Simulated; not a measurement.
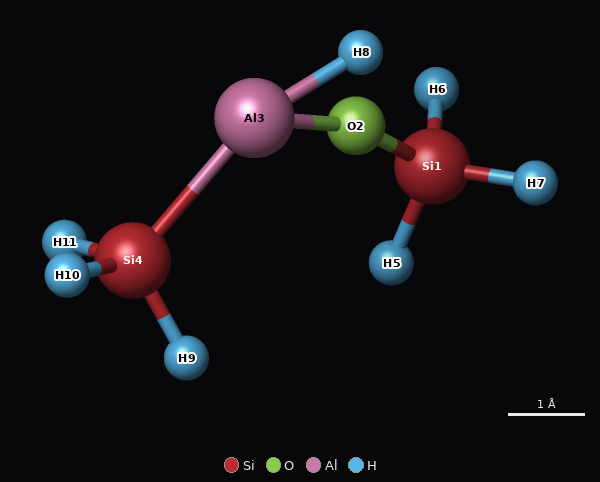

The starting structure (ball-and-stick view, seen at a tilt; atoms are numbered from 1 in the order of the input). Sticks mark near contacts.

Molecular dynamics of AlSi₂H₇O (part 1 of 5)

AlSi₂H₇O, computed with RKS PBE0-D4/def2-SVP.

It belongs to a series of runs on one base structure; here: dynamics from the highest image of the converged band. Figures and captions count atoms from 1; the log counts them from 0 in places.

**Input file**
```yaml
crystal:
  periodic: [false, false, false]
  atoms:
    - { symbol: Si, position_ang: [-1.561095, 1.088014, 1.224023] }
    - { symbol: O, position_ang: [-0.414778, -0.153872, 1.157628] }
    - { symbol: Al, position_ang: [0.988767, -1.288046, 0.611478] }
    - { symbol: Si, position_ang: [1.58177, -0.842237, -1.781886] }
    - { symbol: H, position_ang: [-1.575345, 1.790533, -0.093078] }
    - { symbol: H, position_ang: [-2.904768, 0.509433, 1.5098] }
    - { symbol: H, position_ang: [-1.190259, 2.042557, 2.307538] }
    - { symbol: H, position_ang: [0.048303, -0.977636, 2.026117] }
    - { symbol: H, position_ang: [1.641195, 0.631621, -2.067156] }
    - { symbol: H, position_ang: [2.904491, -1.43038, -2.172752] }
    - { symbol: H, position_ang: [0.547019, -1.426886, -2.70121] }
basis:
  gaussian: { orbitals: def2-SVP }
hamiltonian:
  xc: pbe0
  dispersion: d4
md:
  timestep: 0.5
  n_steps: 200
  ensemble: nve
  temperature: 300.0
  initial_velocities: maxwell_boltzmann
  seed: 10335
```

Hardware: 2 threads of Intel Xeon (Sapphire Rapids), 16 GiB of memory available, shared host.

Command:
```bash
dft run input.yaml --threads 2 --pin off --max-ram 3072MiB --backend cpu --events-out ev --progress --plain --runs-dir out
```

**Output**
```
Engine: dft, x86_64-unknown-linux-gnu
Functional definition: PBE0
  parameter a = 0.25
  parameter kappa = 0.804
  parameter beta = 0.06672455060314922
  exchange = (1 - a)*pbe_x(kappa = kappa, mu = beta*pi^2/3) + a*exact_x
  correlation = pbe_c(beta = beta)
1045 factors; integrals over basis functions are off by at most 5.0e-4 eV
mean field evaluation 1: about -24486.2061 eV, gradient 4.9e1 eV
mean field evaluation 2: about -24453.5678 eV, gradient 1.3e2 eV
mean field evaluation 4: about -24491.0896 eV, gradient 4.3e0 eV
mean field evaluation 8: about -24491.1559 eV, gradient 3.2e-2 eV
mean field -24491.15593820 eV, -900.0333800273 hartree, gradient 1.8e-5 eV, S^2 0.000000; 0 other end points of the search recorded, 0 dependent functions left out
the calculation of the forces begins
reference -24491.15597248 eV, -900.0333812868 hartree; 28, 28 occupied and 75, 75 virtual orbitals, 1045 factors
md step     0: t =     0.00 fs  T =   300.0 K  F+E_penalty+E_count = -24491.34583313 eV  E_kin = 0.349002 eV  conserved = -24490.99683113 eV  (25 SCF iters)
these checks for a lower state are left out or cut short: starts, cluster_reference, orbital_swaps, neighbouring_geometries, increment
1045 factors; integrals over basis functions are off by at most 5.0e-4 eV
mean field evaluation 16: about -24491.1473 eV, gradient 9.2e-1 eV
mean field -24491.15046355 eV, -900.0331788375 hartree, gradient 2.0e-5 eV, S^2 0.000000; 0 other end points of the search recorded, 0 dependent functions left out
the calculation of the forces begins
reference -24491.15049784 eV, -900.0331800977 hartree; 28, 28 occupied and 75, 75 virtual orbitals, 1045 factors
md step     1: t =     0.50 fs  T =   295.8 K  F+E_penalty+E_count = -24491.34084181 eV  E_kin = 0.344064 eV  conserved = -24490.99677798 eV  (25 SCF iters)
[... from here on the SCF iterations and repeated set-up lines of each step are left out, up to the last step ...]
md step     2: t =     1.00 fs  T =   283.7 K  F+E_penalty+E_count = -24491.32669019 eV  E_kin = 0.330058 eV  conserved = -24490.99663250 eV  (24 SCF iters)
md step     3: t =     1.50 fs  T =   265.8 K  F+E_penalty+E_count = -24491.30564122 eV  E_kin = 0.309230 eV  conserved = -24490.99641126 eV  (24 SCF iters)
md step     4: t =     2.00 fs  T =   245.0 K  F+E_penalty+E_count = -24491.28113220 eV  E_kin = 0.284983 eV  conserved = -24490.99614952 eV  (26 SCF iters)
md step     5: t =     2.50 fs  T =   224.6 K  F+E_penalty+E_count = -24491.25722261 eV  E_kin = 0.261327 eV  conserved = -24490.99589610 eV  (25 SCF iters)
md step     6: t =     3.00 fs  T =   208.1 K  F+E_penalty+E_count = -24491.23783819 eV  E_kin = 0.242136 eV  conserved = -24490.99570185 eV  (26 SCF iters)
md step     7: t =     3.50 fs  T =   198.0 K  F+E_penalty+E_count = -24491.22599788 eV  E_kin = 0.230395 eV  conserved = -24490.99560252 eV  (26 SCF iters)
md step     8: t =     4.00 fs  T =   195.7 K  F+E_penalty+E_count = -24491.22327054 eV  E_kin = 0.227664 eV  conserved = -24490.99560609 eV  (25 SCF iters)
md step     9: t =     4.50 fs  T =   201.1 K  F+E_penalty+E_count = -24491.22965114 eV  E_kin = 0.233961 eV  conserved = -24490.99569008 eV  (25 SCF iters)
md step    10: t =     5.00 fs  T =   213.3 K  F+E_penalty+E_count = -24491.24389686 eV  E_kin = 0.248086 eV  conserved = -24490.99581071 eV  (25 SCF iters)
md step    11: t =     5.50 fs  T =   230.6 K  F+E_penalty+E_count = -24491.26418889 eV  E_kin = 0.268270 eV  conserved = -24490.99591872 eV  (26 SCF iters)
md step    12: t =     6.00 fs  T =   251.8 K  F+E_penalty+E_count = -24491.28888382 eV  E_kin = 0.292909 eV  conserved = -24490.99597503 eV  (26 SCF iters)
md step    13: t =     6.50 fs  T =   276.1 K  F+E_penalty+E_count = -24491.31712577 eV  E_kin = 0.321167 eV  conserved = -24490.99595860 eV  (25 SCF iters)
md step    14: t =     7.00 fs  T =   303.7 K  F+E_penalty+E_count = -24491.34918938 eV  E_kin = 0.353321 eV  conserved = -24490.99586845 eV  (25 SCF iters)
md step    15: t =     7.50 fs  T =   335.9 K  F+E_penalty+E_count = -24491.38652804 eV  E_kin = 0.390811 eV  conserved = -24490.99571718 eV  (25 SCF iters)
md step    16: t =     8.00 fs  T =   374.8 K  F+E_penalty+E_count = -24491.43159212 eV  E_kin = 0.436063 eV  conserved = -24490.99552889 eV  (25 SCF iters)
md step    17: t =     8.50 fs  T =   423.1 K  F+E_penalty+E_count = -24491.48748802 eV  E_kin = 0.492158 eV  conserved = -24490.99533003 eV  (25 SCF iters)
md step    18: t =     9.00 fs  T =   483.5 K  F+E_penalty+E_count = -24491.55757296 eV  E_kin = 0.562423 eV  conserved = -24490.99515045 eV  (25 SCF iters, 3 dispersion substeps)
md step    19: t =     9.50 fs  T =   558.7 K  F+E_penalty+E_count = -24491.64499981 eV  E_kin = 0.649984 eV  conserved = -24490.99501617 eV  (26 SCF iters, 3 dispersion substeps)
md step    20: t =    10.00 fs  T =   651.0 K  F+E_penalty+E_count = -24491.75230181 eV  E_kin = 0.757348 eV  conserved = -24490.99495341 eV  (25 SCF iters, 3 dispersion substeps)
md step    21: t =    10.50 fs  T =   761.6 K  F+E_penalty+E_count = -24491.88099402 eV  E_kin = 0.886012 eV  conserved = -24490.99498229 eV  (24 SCF iters, 3 dispersion substeps)
md step    22: t =    11.00 fs  T =   890.7 K  F+E_penalty+E_count = -24492.03125950 eV  E_kin = 1.036146 eV  conserved = -24490.99511339 eV  (25 SCF iters, 3 dispersion substeps)
md step    23: t =    11.50 fs  T =  1037.0 K  F+E_penalty+E_count = -24492.20176280 eV  E_kin = 1.206418 eV  conserved = -24490.99534510 eV  (24 SCF iters, 3 dispersion substeps)
md step    24: t =    12.00 fs  T =  1198.2 K  F+E_penalty+E_count = -24492.38963105 eV  E_kin = 1.393967 eV  conserved = -24490.99566376 eV  (24 SCF iters, 3 dispersion substeps)
md step    25: t =    12.50 fs  T =  1370.7 K  F+E_penalty+E_count = -24492.59060134 eV  E_kin = 1.594550 eV  conserved = -24490.99605126 eV  (24 SCF iters, 3 dispersion substeps)
md step    26: t =    13.00 fs  T =  1549.6 K  F+E_penalty+E_count = -24492.79925207 eV  E_kin = 1.802756 eV  conserved = -24490.99649582 eV  (23 SCF iters, 3 dispersion substeps)
md step    27: t =    13.50 fs  T =  1729.7 K  F+E_penalty+E_count = -24493.00920749 eV  E_kin = 2.012214 eV  conserved = -24490.99699392 eV  (23 SCF iters, 3 dispersion substeps)
md step    28: t =    14.00 fs  T =  1904.6 K  F+E_penalty+E_count = -24493.21327650 eV  E_kin = 2.215732 eV  conserved = -24490.99754442 eV  (23 SCF iters, 3 dispersion substeps)
md step    29: t =    14.50 fs  T =  2067.7 K  F+E_penalty+E_count = -24493.40362028 eV  E_kin = 2.405496 eV  conserved = -24490.99812473 eV  (23 SCF iters, 3 dispersion substeps)
md step    30: t =    15.00 fs  T =  2212.2 K  F+E_penalty+E_count = -24493.57219318 eV  E_kin = 2.573514 eV  conserved = -24490.99867884 eV  (23 SCF iters, 3 dispersion substeps)
md step    31: t =    15.50 fs  T =  2331.6 K  F+E_penalty+E_count = -24493.71159828 eV  E_kin = 2.712473 eV  conserved = -24490.99912571 eV  (23 SCF iters, 3 dispersion substeps)
md step    32: t =    16.00 fs  T =  2421.4 K  F+E_penalty+E_count = -24493.81623850 eV  E_kin = 2.816855 eV  conserved = -24490.99938386 eV  (23 SCF iters, 3 dispersion substeps)
md step    33: t =    16.50 fs  T =  2479.0 K  F+E_penalty+E_count = -24493.88338113 eV  E_kin = 2.883968 eV  conserved = -24490.99941313 eV  (23 SCF iters, 3 dispersion substeps)
md step    34: t =    17.00 fs  T =  2505.2 K  F+E_penalty+E_count = -24493.91366581 eV  E_kin = 2.914441 eV  conserved = -24490.99922508 eV  (23 SCF iters, 3 dispersion substeps)
md step    35: t =    17.50 fs  T =  2503.1 K  F+E_penalty+E_count = -24493.91085356 eV  E_kin = 2.911968 eV  conserved = -24490.99888587 eV  (23 SCF iters, 3 dispersion substeps)
md step    36: t =    18.00 fs  T =  2477.7 K  F+E_penalty+E_count = -24493.88087110 eV  E_kin = 2.882382 eV  conserved = -24490.99848907 eV  (23 SCF iters, 3 dispersion substeps)
md step    37: t =    18.50 fs  T =  2434.6 K  F+E_penalty+E_count = -24493.83041751 eV  E_kin = 2.832290 eV  conserved = -24490.99812797 eV  (23 SCF iters, 3 dispersion substeps)
md step    38: t =    19.00 fs  T =  2378.8 K  F+E_penalty+E_count = -24493.76527004 eV  E_kin = 2.767407 eV  conserved = -24490.99786324 eV  (23 SCF iters, 3 dispersion substeps)
md step    39: t =    19.50 fs  T =  2313.1 K  F+E_penalty+E_count = -24493.68867518 eV  E_kin = 2.690979 eV  conserved = -24490.99769630 eV  (23 SCF iters, 3 dispersion substeps)
md step    40: t =    20.00 fs  T =  2238.1 K  F+E_penalty+E_count = -24493.60130001 eV  E_kin = 2.603719 eV  conserved = -24490.99758059 eV  (23 SCF iters, 3 dispersion substeps)
md step    41: t =    20.50 fs  T =  2154.0 K  F+E_penalty+E_count = -24493.50335678 eV  E_kin = 2.505888 eV  conserved = -24490.99746835 eV  (23 SCF iters, 3 dispersion substeps)
md step    42: t =    21.00 fs  T =  2062.1 K  F+E_penalty+E_count = -24493.39622925 eV  E_kin = 2.398879 eV  conserved = -24490.99735063 eV  (25 SCF iters, 3 dispersion substeps)
md step    43: t =    21.50 fs  T =  1963.8 K  F+E_penalty+E_count = -24493.28180094 eV  E_kin = 2.284585 eV  conserved = -24490.99721626 eV  (23 SCF iters, 3 dispersion substeps)
md step    44: t =    22.00 fs  T =  1861.0 K  F+E_penalty+E_count = -24493.16197354 eV  E_kin = 2.164920 eV  conserved = -24490.99705359 eV  (24 SCF iters, 3 dispersion substeps)
md step    45: t =    22.50 fs  T =  1755.3 K  F+E_penalty+E_count = -24493.03889222 eV  E_kin = 2.042027 eV  conserved = -24490.99686546 eV  (24 SCF iters, 3 dispersion substeps)
md step    46: t =    23.00 fs  T =  1649.0 K  F+E_penalty+E_count = -24492.91506179 eV  E_kin = 1.918399 eV  conserved = -24490.99666273 eV  (24 SCF iters, 3 dispersion substeps)
md step    47: t =    23.50 fs  T =  1544.5 K  F+E_penalty+E_count = -24492.79324607 eV  E_kin = 1.796785 eV  conserved = -24490.99646128 eV  (24 SCF iters, 3 dispersion substeps)
md step    48: t =    24.00 fs  T =  1444.1 K  F+E_penalty+E_count = -24492.67626009 eV  E_kin = 1.679984 eV  conserved = -24490.99627613 eV  (27 SCF iters, 3 dispersion substeps)
md step    49: t =    24.50 fs  T =  1350.1 K  F+E_penalty+E_count = -24492.56675011 eV  E_kin = 1.570634 eV  conserved = -24490.99611612 eV  (29 SCF iters, 3 dispersion substeps)
md step    50: t =    25.00 fs  T =  1264.5 K  F+E_penalty+E_count = -24492.46701729 eV  E_kin = 1.471027 eV  conserved = -24490.99598984 eV  (29 SCF iters, 3 dispersion substeps)
md step    51: t =    25.50 fs  T =  1188.8 K  F+E_penalty+E_count = -24492.37888088 eV  E_kin = 1.382979 eV  conserved = -24490.99590197 eV  (25 SCF iters, 3 dispersion substeps)
md step    52: t =    26.00 fs  T =  1124.1 K  F+E_penalty+E_count = -24492.30359731 eV  E_kin = 1.307743 eV  conserved = -24490.99585417 eV  (25 SCF iters, 3 dispersion substeps)
md step    53: t =    26.50 fs  T =  1071.0 K  F+E_penalty+E_count = -24492.24182412 eV  E_kin = 1.245978 eV  conserved = -24490.99584601 eV  (29 SCF iters, 3 dispersion substeps)
md step    54: t =    27.00 fs  T =  1029.6 K  F+E_penalty+E_count = -24492.19362104 eV  E_kin = 1.197745 eV  conserved = -24490.99587574 eV  (29 SCF iters, 3 dispersion substeps)
md step    55: t =    27.50 fs  T =   999.3 K  F+E_penalty+E_count = -24492.15848127 eV  E_kin = 1.162542 eV  conserved = -24490.99593895 eV  (29 SCF iters, 3 dispersion substeps)
md step    56: t =    28.00 fs  T =   979.4 K  F+E_penalty+E_count = -24492.13539672 eV  E_kin = 1.139367 eV  conserved = -24490.99602989 eV  (25 SCF iters, 3 dispersion substeps)
md step    57: t =    28.50 fs  T =   968.6 K  F+E_penalty+E_count = -24492.12295365 eV  E_kin = 1.126813 eV  conserved = -24490.99614019 eV  (24 SCF iters, 3 dispersion substeps)
md step    58: t =    29.00 fs  T =   965.5 K  F+E_penalty+E_count = -24492.11946684 eV  E_kin = 1.123208 eV  conserved = -24490.99625859 eV  (25 SCF iters, 3 dispersion substeps)
md step    59: t =    29.50 fs  T =   968.6 K  F+E_penalty+E_count = -24492.12315756 eV  E_kin = 1.126784 eV  conserved = -24490.99637356 eV  (24 SCF iters, 3 dispersion substeps)
md step    60: t =    30.00 fs  T =   976.4 K  F+E_penalty+E_count = -24492.13236114 eV  E_kin = 1.135891 eV  conserved = -24490.99646971 eV  (24 SCF iters, 3 dispersion substeps)
md step    61: t =    30.50 fs  T =   987.9 K  F+E_penalty+E_count = -24492.14575560 eV  E_kin = 1.149223 eV  conserved = -24490.99653267 eV  (25 SCF iters, 3 dispersion substeps)
md step    62: t =    31.00 fs  T =  1002.3 K  F+E_penalty+E_count = -24492.16253939 eV  E_kin = 1.165984 eV  conserved = -24490.99655497 eV  (26 SCF iters, 3 dispersion substeps)
md step    63: t =    31.50 fs  T =  1019.4 K  F+E_penalty+E_count = -24492.18241461 eV  E_kin = 1.185868 eV  conserved = -24490.99654636 eV  (24 SCF iters, 3 dispersion substeps)
md step    64: t =    32.00 fs  T =  1038.9 K  F+E_penalty+E_count = -24492.20509202 eV  E_kin = 1.208552 eV  conserved = -24490.99653978 eV  (24 SCF iters, 3 dispersion substeps)
md step    65: t =    32.50 fs  T =  1059.9 K  F+E_penalty+E_count = -24492.22957111 eV  E_kin = 1.233031 eV  conserved = -24490.99653976 eV  (24 SCF iters, 3 dispersion substeps)
md step    66: t =    33.00 fs  T =  1083.1 K  F+E_penalty+E_count = -24492.25654856 eV  E_kin = 1.259996 eV  conserved = -24490.99655263 eV  (24 SCF iters, 3 dispersion substeps)
md step    67: t =    33.50 fs  T =  1112.1 K  F+E_penalty+E_count = -24492.29053479 eV  E_kin = 1.293777 eV  conserved = -24490.99675825 eV  (24 SCF iters, 3 dispersion substeps)
md step    68: t =    34.00 fs  T =  1146.5 K  F+E_penalty+E_count = -24492.33112990 eV  E_kin = 1.333819 eV  conserved = -24490.99731081 eV  (24 SCF iters, 3 dispersion substeps)
md step    69: t =    34.50 fs  T =  1179.0 K  F+E_penalty+E_count = -24492.36984702 eV  E_kin = 1.371605 eV  conserved = -24490.99824221 eV  (24 SCF iters, 3 dispersion substeps)
md step    70: t =    35.00 fs  T =  1198.1 K  F+E_penalty+E_count = -24492.39327426 eV  E_kin = 1.393755 eV  conserved = -24490.99951910 eV  (24 SCF iters, 3 dispersion substeps)
md step    71: t =    35.50 fs  T =  1189.3 K  F+E_penalty+E_count = -24492.38453243 eV  E_kin = 1.383578 eV  conserved = -24491.00095432 eV  (24 SCF iters, 3 dispersion substeps)
md step    72: t =    36.00 fs  T =  1138.1 K  F+E_penalty+E_count = -24492.32614179 eV  E_kin = 1.324043 eV  conserved = -24491.00209858 eV  (24 SCF iters, 3 dispersion substeps)
md step    73: t =    36.50 fs  T =  1035.4 K  F+E_penalty+E_count = -24492.20672744 eV  E_kin = 1.204467 eV  conserved = -24491.00226029 eV  (24 SCF iters, 3 dispersion substeps)
md step    74: t =    37.00 fs  T =   885.8 K  F+E_penalty+E_count = -24492.03116353 eV  E_kin = 1.030463 eV  conserved = -24491.00070036 eV  (24 SCF iters, 3 dispersion substeps)
md step    75: t =    37.50 fs  T =   716.2 K  F+E_penalty+E_count = -24491.83046275 eV  E_kin = 0.833234 eV  conserved = -24490.99722846 eV  (24 SCF iters, 3 dispersion substeps)
md step    76: t =    38.00 fs  T =   575.9 K  F+E_penalty+E_count = -24491.66280883 eV  E_kin = 0.669923 eV  conserved = -24490.99288590 eV  (24 SCF iters, 3 dispersion substeps)
md step    77: t =    38.50 fs  T =   521.3 K  F+E_penalty+E_count = -24491.59637916 eV  E_kin = 0.606425 eV  conserved = -24490.98995396 eV  (26 SCF iters, 3 dispersion substeps)
md step    78: t =    39.00 fs  T =   589.1 K  F+E_penalty+E_count = -24491.67573166 eV  E_kin = 0.685329 eV  conserved = -24490.99040235 eV  (24 SCF iters, 3 dispersion substeps)
md step    79: t =    39.50 fs  T =   773.7 K  F+E_penalty+E_count = -24491.89409643 eV  E_kin = 0.900072 eV  conserved = -24490.99402433 eV  (24 SCF iters, 3 dispersion substeps)
md step    80: t =    40.00 fs  T =  1029.6 K  F+E_penalty+E_count = -24492.19646921 eV  E_kin = 1.197823 eV  conserved = -24490.99864667 eV  (24 SCF iters, 3 dispersion substeps)
md step    81: t =    40.50 fs  T =  1296.7 K  F+E_penalty+E_count = -24492.51056978 eV  E_kin = 1.508458 eV  conserved = -24491.00211132 eV  (24 SCF iters, 3 dispersion substeps)
md step    82: t =    41.00 fs  T =  1525.9 K  F+E_penalty+E_count = -24492.77878576 eV  E_kin = 1.775196 eV  conserved = -24491.00359025 eV  (25 SCF iters, 3 dispersion substeps)
md step    83: t =    41.50 fs  T =  1692.2 K  F+E_penalty+E_count = -24492.97200088 eV  E_kin = 1.968609 eV  conserved = -24491.00339140 eV  (25 SCF iters, 3 dispersion substeps)
md step    84: t =    42.00 fs  T =  1791.6 K  F+E_penalty+E_count = -24493.08645530 eV  E_kin = 2.084185 eV  conserved = -24491.00227064 eV  (35 SCF iters, 3 dispersion substeps)
md step    85: t =    42.50 fs  T =  1833.1 K  F+E_penalty+E_count = -24493.13345135 eV  E_kin = 2.132567 eV  conserved = -24491.00088477 eV  (25 SCF iters, 3 dispersion substeps)
md step    86: t =    43.00 fs  T =  1831.2 K  F+E_penalty+E_count = -24493.12993457 eV  E_kin = 2.130317 eV  conserved = -24490.99961776 eV  (24 SCF iters, 3 dispersion substeps)
md step    87: t =    43.50 fs  T =  1800.5 K  F+E_penalty+E_count = -24493.09322840 eV  E_kin = 2.094608 eV  conserved = -24490.99862067 eV  (24 SCF iters, 3 dispersion substeps)
md step    88: t =    44.00 fs  T =  1754.3 K  F+E_penalty+E_count = -24493.03881253 eV  E_kin = 2.040827 eV  conserved = -24490.99798543 eV  (24 SCF iters, 3 dispersion substeps)
md step    89: t =    44.50 fs  T =  1697.5 K  F+E_penalty+E_count = -24492.97242126 eV  E_kin = 1.974809 eV  conserved = -24490.99761182 eV  (24 SCF iters, 3 dispersion substeps)
md step    90: t =    45.00 fs  T =  1628.8 K  F+E_penalty+E_count = -24492.89209161 eV  E_kin = 1.894829 eV  conserved = -24490.99726251 eV  (24 SCF iters, 3 dispersion substeps)
md step    91: t =    45.50 fs  T =  1552.7 K  F+E_penalty+E_count = -24492.80339851 eV  E_kin = 1.806347 eV  conserved = -24490.99705162 eV  (24 SCF iters, 3 dispersion substeps)
md step    92: t =    46.00 fs  T =  1473.6 K  F+E_penalty+E_count = -24492.71118737 eV  E_kin = 1.714261 eV  conserved = -24490.99692645 eV  (23 SCF iters, 3 dispersion substeps)
md step    93: t =    46.50 fs  T =  1393.3 K  F+E_penalty+E_count = -24492.61770110 eV  E_kin = 1.620886 eV  conserved = -24490.99681542 eV  (23 SCF iters, 3 dispersion substeps)
md step    94: t =    47.00 fs  T =  1313.4 K  F+E_penalty+E_count = -24492.52459152 eV  E_kin = 1.527920 eV  conserved = -24490.99667192 eV  (24 SCF iters, 3 dispersion substeps)
md step    95: t =    47.50 fs  T =  1235.7 K  F+E_penalty+E_count = -24492.43401058 eV  E_kin = 1.437541 eV  conserved = -24490.99646927 eV  (24 SCF iters, 3 dispersion substeps)
md step    96: t =    48.00 fs  T =  1162.9 K  F+E_penalty+E_count = -24492.34906692 eV  E_kin = 1.352859 eV  conserved = -24490.99620811 eV  (24 SCF iters, 3 dispersion substeps)
md step    97: t =    48.50 fs  T =  1098.4 K  F+E_penalty+E_count = -24492.27377779 eV  E_kin = 1.277854 eV  conserved = -24490.99592346 eV  (24 SCF iters, 3 dispersion substeps)
md step    98: t =    49.00 fs  T =  1046.0 K  F+E_penalty+E_count = -24492.21251247 eV  E_kin = 1.216837 eV  conserved = -24490.99567501 eV  (24 SCF iters, 3 dispersion substeps)
md step    99: t =    49.50 fs  T =  1008.8 K  F+E_penalty+E_count = -24492.16905792 eV  E_kin = 1.173528 eV  conserved = -24490.99552943 eV  (24 SCF iters, 3 dispersion substeps)
md step   100: t =    50.00 fs  T =   988.6 K  F+E_penalty+E_count = -24492.14560944 eV  E_kin = 1.150079 eV  conserved = -24490.99553022 eV  (24 SCF iters, 3 dispersion substeps)
md step   101: t =    50.50 fs  T =   985.5 K  F+E_penalty+E_count = -24492.14211494 eV  E_kin = 1.146440 eV  conserved = -24490.99567533 eV  (24 SCF iters, 3 dispersion substeps)
md step   102: t =    51.00 fs  T =   997.5 K  F+E_penalty+E_count = -24492.15629643 eV  E_kin = 1.160378 eV  conserved = -24490.99591844 eV  (24 SCF iters, 3 dispersion substeps)
md step   103: t =    51.50 fs  T =  1021.4 K  F+E_penalty+E_count = -24492.18436390 eV  E_kin = 1.188179 eV  conserved = -24490.99618470 eV  (24 SCF iters, 3 dispersion substeps)
```

The PBE0-D4/def2-SVP dynamics run behind this (11 atoms in its input) took 5.8 min of wall time on 2 threads of Intel Xeon Platinum 8488C (Sapphire Rapids). The machine was shared with other jobs. The program was a development build.
